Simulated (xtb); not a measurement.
# CH3FOS (SMILES O=[SH]CF) at GFN-FF

What is the energy change on altering one bond length of CH3FOS at GFN-FF? 

The results are computed with xtb 6.7.1.

16 further runs of the same task are left out: 16 set aside as unsound or not needed.

## 1. The molecule

CH3FOS: 7 atoms, total charge 0, spin state singlet. SMILES: `O=[SH]CF`. The shape is that of a GFN2-xTB optimisation. This is one conformer, not always the lowest.

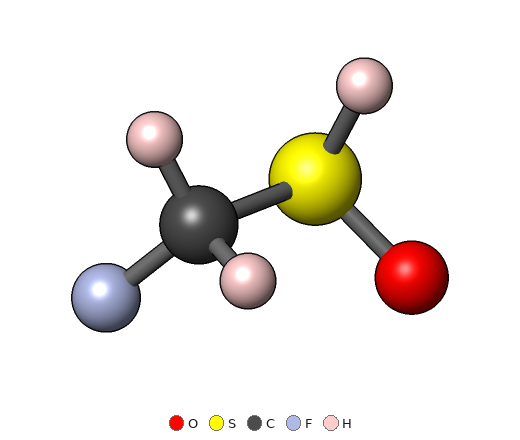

Viewed from a chosen angle; oxygen red, sulfur yellow, carbon dark grey, fluorine light blue, hydrogen pink.

## 2. Energy and forces at GFN-FF

Contents of .CHRG:

```
0
```

Contents of .UHF:

```
0
```

Contents of struc.tmol:

```
$coord
     -3.203388137421     -0.952044021586     -1.920037331665  o
     -2.184693475419      0.672364555142      0.043236933731  s
      1.178149752398     -0.372219354768      0.598022729399  c
      1.187938533723     -2.185147009689      2.416751843523  f
     -1.198502102760      2.801008753704     -1.279287894588  h
      1.929656037639     -1.188127506336     -1.142037086156  h
      2.290839391839      1.224145686271      1.283369703017  h
$end
```

The run is started by

```
$ xtb struc.tmol --grad --gff | tee xtb.out
```

What it wrote:

```text
* xtb version 6.7.1
   ID    Z sym.   atoms
    1    8 o      1
    2   16 s      2
    3    6 c      3
    4    9 f      4
    5    1 h      5-7

           -------------------------------------------------
          |                Calculation Setup                |
           -------------------------------------------------

          program call               : xtb struc.tmol --grad --gff
          coordinate file            : struc.tmol
          omp threads                :                     1

          charge from .CHRG file: 0

          ==================== Thresholds ====================
          CN  :   150.00000
          rep :   500.00000
          disp:  2500.00000
          HB1 :   250.00000
          HB2 :   450.00000

          Pauling EN used:
          Z : 1  EN :  2.20
          Z : 6  EN :  2.55
          Z : 8  EN :  3.44
          Z : 9  EN :  3.98
          Z :16  EN :  2.58
          electric field strengths (au): 0.000

           -------------------------------------------------
          |           Force Field Initialization            |
           -------------------------------------------------

          distances ...
          ----------------------------------------
          generating topology and atomic info file ...
          pair mat ...
          computing topology distances matrix with Floyd-Warshall algo ...
          making topology EEQ charges ...
          #fragments for EEQ constrain: 1
          ----------------------------------------
          generating topology and atomic info file ...
          pair mat ...
          computing topology distances matrix with Floyd-Warshall algo ...
          making topology EEQ charges ...
          #fragments for EEQ constrain: 1
          rings ...
          # BATM   12
          # H in HB   3
WARNING: probably wrong pi occupation for system 1. Second attempt with Nel=Nel-1!
 at,nb,topo%hyb,Npiel:           1 o              1           2           1
 at,nb,topo%hyb,Npiel:           2 s              3           3           2

          eigenvalues
 #    :           1          2
 occ. :        1.995      0.005
 eps  :        -3.671      0.435

  atom   neighbors  erfCN metchar sp-hybrid imet pi  qest     coordinates
    1  o       1    0.98   0.00         2    0    1  -0.349   -3.203388   -0.952044   -1.920037
    2  s       3    2.78   0.00         3    0    1   0.262   -2.184693    0.672365    0.043237
    3  c       4    3.48   0.00         3    0    0   0.038    1.178150   -0.372219    0.598023
    4  f       1    0.99   0.00         0    0    0  -0.227    1.187939   -2.185147    2.416752
    5  h       1    0.96   0.01         0    0    0   0.070   -1.198502    2.801009   -1.279288
    6  h       1    0.97   0.00         0    0    0   0.103    1.929656   -1.188128   -1.142037
    7  h       1    0.97   0.00         0    0    0   0.103    2.290839    1.224146    1.283370

          #atoms :   7
          #bonds :   6
          #angl  :   9
          #tors  :   7
          #nmol  :   1
          #optfrag :   1
           -------------------------------------------------
          |                   G F N - F F                   |
          |          A general generic force-field          |
          |                  Version 1.0.3                  |
           -------------------------------------------------
          Number of HB bonds (bound hydrogen)     48
          Number of HB bonds (unbound hydrogen)   6
          Number of XB bonds                      0

 E+G (total)                   0 d,  0 h,  0 min,  0.000 sec
 distance/D3 list               ...        0 min,  0.000 sec (  1.030%)
 non bonded repulsion           ...        0 min,  0.000 sec ( 29.836%)
 dCN                            ...        0 min,  0.000 sec (  3.174%)
 EEQ energy and q               ...        0 min,  0.000 sec (  8.471%)
 D3                             ...        0 min,  0.000 sec ( 11.077%)
 EEQ gradient                   ...        0 min,  0.000 sec (  2.437%)
 bonds                          ...        0 min,  0.000 sec (  6.539%)
 bend and torsion               ...        0 min,  0.000 sec (  9.790%)
 bonded ATM                     ...        0 min,  0.000 sec (  4.102%)
 HB/XB (incl list setup)        ...        0 min,  0.000 sec ( 16.860%)

         :::::::::::::::::::::::::::::::::::::::::::::::::::::
         ::                     SUMMARY                     ::
         :::::::::::::::::::::::::::::::::::::::::::::::::::::
         :: total energy              -0.856603755663 Eh    ::
         :: gradient norm              0.076985459198 Eh/a0 ::
         ::.................................................::
         :: bond energy               -0.835955335548 Eh    ::
         :: angle energy               0.021208357993 Eh    ::
         :: torsion energy             0.000624962868 Eh    ::
         :: repulsion energy           0.043488774482 Eh    ::
         :: electrostat energy        -0.082981392813 Eh    ::
         :: dispersion energy         -0.002375752049 Eh    ::
         :: HB energy                  0.000000000000 Eh    ::
         :: XB energy                  0.000000000000 Eh    ::
         :: bonded atm energy         -0.000613370596 Eh    ::
         :: external energy            0.000000000000 Eh    ::
         :: add. restraining           0.000000000000 Eh    ::
         :: total charge              -0.000000000000 e     ::
         :::::::::::::::::::::::::::::::::::::::::::::::::::::

           -------------------------------------------------
          |                Property Printout                |
           -------------------------------------------------

molecular dipole:
                 x           y           z       tot (Debye)
 q only:        0.657       1.296       0.200       3.727

           -------------------------------------------------
          | TOTAL ENERGY               -0.856603755663 Eh   |
          | GRADIENT NORM               0.076985459198 Eh/α |
           -------------------------------------------------
########################################################################
[WARNING] Runtime exception occurred
-1- gfnff_setup: Could not read topology file.
########################################################################

------------------------------------------------------------------------
------------------------------------------------------------------------
 total:
 * wall-time:     0 d,  0 h,  0 min,  0.003 sec
 *  cpu-time:     0 d,  0 h,  0 min,  0.003 sec
 * ratio c/w:     0.999 speedup
 SCF:
 * wall-time:     0 d,  0 h,  0 min,  0.000 sec
 *  cpu-time:     0 d,  0 h,  0 min,  0.000 sec
 * ratio c/w:     1.001 speedup
```

Standard error:

```text
normal termination of xtb
```

It took 0.031 s on 1 thread of Intel Xeon Platinum 8488C (Sapphire Rapids), shared host.

## 3. The distorted shape

Contents of start.xyz:

```xyz
7

O     -1.77601    -0.63273    -1.17186
S     -1.15609     0.35580     0.02288
C      0.62345    -0.19697     0.31646
F      0.62863    -1.15633     1.27889
H     -0.63422     1.48223    -0.67697
H      1.02113    -0.62873    -0.60434
H      1.21226     0.64779     0.67913
```

The run is started by

```
$ xtb start.xyz --grad --gfnff --chrg 0 --uhf 0 > out.txt 2> xtb.err
```

What it wrote:

```text
* xtb version 6.7.1
   ID    Z sym.   atoms
    1    8 O      1
    2   16 S      2
    3    6 C      3
    4    9 F      4
    5    1 H      5-7

           -------------------------------------------------
          |                Calculation Setup                |
           -------------------------------------------------

          program call               : xtb start.xyz --grad --gfnff --chrg 0 --uhf 0
          coordinate file            : start.xyz
          omp threads                :                     1

          ==================== Thresholds ====================
          CN  :   150.00000
          rep :   500.00000
          disp:  2500.00000
          HB1 :   250.00000
          HB2 :   450.00000

          Pauling EN used:
          Z : 1  EN :  2.20
          Z : 6  EN :  2.55
          Z : 8  EN :  3.44
          Z : 9  EN :  3.98
          Z :16  EN :  2.58
          electric field strengths (au): 0.000

           -------------------------------------------------
          |           Force Field Initialization            |
           -------------------------------------------------

          distances ...
          ----------------------------------------
          generating topology and atomic info file ...
          pair mat ...
          computing topology distances matrix with Floyd-Warshall algo ...
          making topology EEQ charges ...
          #fragments for EEQ constrain: 1
          ----------------------------------------
          generating topology and atomic info file ...
          pair mat ...
          computing topology distances matrix with Floyd-Warshall algo ...
          making topology EEQ charges ...
          #fragments for EEQ constrain: 1
          rings ...
          # BATM   12
          # H in HB   3
WARNING: probably wrong pi occupation for system 1. Second attempt with Nel=Nel-1!
 at,nb,topo%hyb,Npiel:           1 O              1           2           1
 at,nb,topo%hyb,Npiel:           2 S              3           3           2

          eigenvalues
 #    :           1          2
 occ. :        1.995      0.005
 eps  :        -3.671      0.435

  atom   neighbors  erfCN metchar sp-hybrid imet pi  qest     coordinates
    1  O       1    0.97   0.00         2    0    1  -0.349   -3.356172   -1.195686   -2.214494
    2  S       3    2.78   0.00         3    0    1   0.262   -2.184693    0.672365    0.043237
    3  C       4    3.48   0.00         3    0    0   0.038    1.178150   -0.372219    0.598023
    4  F       1    0.99   0.00         0    0    0  -0.227    1.187939   -2.185147    2.416752
    5  H       1    0.96   0.01         0    0    0   0.070   -1.198502    2.801009   -1.279288
    6  H       1    0.97   0.00         0    0    0   0.103    1.929656   -1.188128   -1.142037
    7  H       1    0.97   0.00         0    0    0   0.103    2.290839    1.224146    1.283370

          #atoms :   7
          #bonds :   6
          #angl  :   9
          #tors  :   7
          #nmol  :   1
          #optfrag :   1
           -------------------------------------------------
          |                   G F N - F F                   |
          |          A general generic force-field          |
          |                  Version 1.0.3                  |
           -------------------------------------------------
          Number of HB bonds (bound hydrogen)     48
          Number of HB bonds (unbound hydrogen)   6
          Number of XB bonds                      0

 E+G (total)                   0 d,  0 h,  0 min,  0.000 sec
 distance/D3 list               ...        0 min,  0.000 sec (  0.968%)
 non bonded repulsion           ...        0 min,  0.000 sec ( 17.555%)
 dCN                            ...        0 min,  0.000 sec (  2.763%)
 EEQ energy and q               ...        0 min,  0.000 sec ( 11.932%)
 D3                             ...        0 min,  0.000 sec ( 12.059%)
 EEQ gradient                   ...        0 min,  0.000 sec (  3.098%)
 bonds                          ...        0 min,  0.000 sec (  7.742%)
 bend and torsion               ...        0 min,  0.000 sec ( 12.148%)
 bonded ATM                     ...        0 min,  0.000 sec (  4.798%)
 HB/XB (incl list setup)        ...        0 min,  0.000 sec ( 18.537%)

         :::::::::::::::::::::::::::::::::::::::::::::::::::::
         ::                     SUMMARY                     ::
         :::::::::::::::::::::::::::::::::::::::::::::::::::::
         :: total energy              -0.833048969741 Eh    ::
         :: gradient norm              0.125336962075 Eh/a0 ::
         ::.................................................::
         :: bond energy               -0.799585947299 Eh    ::
         :: angle energy               0.016942262788 Eh    ::
         :: torsion energy             0.000493626164 Eh    ::
         :: repulsion energy           0.027853361123 Eh    ::
         :: electrostat energy        -0.075975304269 Eh    ::
         :: dispersion energy         -0.002353106125 Eh    ::
         :: HB energy                  0.000000000000 Eh    ::
         :: XB energy                  0.000000000000 Eh    ::
         :: bonded atm energy         -0.000423862122 Eh    ::
         :: external energy            0.000000000000 Eh    ::
         :: add. restraining           0.000000000000 Eh    ::
         :: total charge               0.000000000000 e     ::
         :::::::::::::::::::::::::::::::::::::::::::::::::::::

           -------------------------------------------------
          |                Property Printout                |
           -------------------------------------------------

molecular dipole:
                 x           y           z       tot (Debye)
 q only:        0.747       1.314       0.220       3.883

           -------------------------------------------------
          | TOTAL ENERGY               -0.833048969741 Eh   |
          | GRADIENT NORM               0.125336962075 Eh/α |
           -------------------------------------------------
########################################################################
[WARNING] Runtime exception occurred
-1- gfnff_setup: Could not read topology file.
########################################################################

------------------------------------------------------------------------
------------------------------------------------------------------------
 total:
 * wall-time:     0 d,  0 h,  0 min,  0.004 sec
 *  cpu-time:     0 d,  0 h,  0 min,  0.004 sec
 * ratio c/w:     1.000 speedup
 SCF:
 * wall-time:     0 d,  0 h,  0 min,  0.000 sec
 *  cpu-time:     0 d,  0 h,  0 min,  0.000 sec
 * ratio c/w:     0.998 speedup
```

Standard error:

```text
normal termination of xtb
```

It took 0.031 s on 1 thread of Intel Xeon Platinum 8488C (Sapphire Rapids), shared host.

## 4. Results

Level: GFN-FF.

| quantity | value |
| --- | --- |
| first shape: steric energy (arbitrary zero) | -0.85660 Eh |
| first shape: dipole moment (from atomic charges) | 3.73 D |
| first shape: dispersion energy | -6.24 kJ/mol |
| first shape: largest force on an atom | 2.801 eV/Å |
| distorted shape: steric energy (arbitrary zero) | -0.83305 Eh |
| distorted shape: dipole moment (from atomic charges) | 3.88 D |
| distorted shape: dispersion energy | -6.18 kJ/mol |
| distorted shape: largest force on an atom | 5.146 eV/Å |
| energy change with the O1–S2 bond stretched from 1.452 to 1.670 Å | 0.641 eV |

In words: With the O1–S2 bond stretched from 1.452 to 1.670 Å the energy rises by 0.64 eV (14.8 kcal/mol). The first shape isn't relaxed at this level, so the change isn't measured from a minimum. The largest force (first shape) is 2.80 eV/Å: the shape isn't a stationary point for this species at this level.
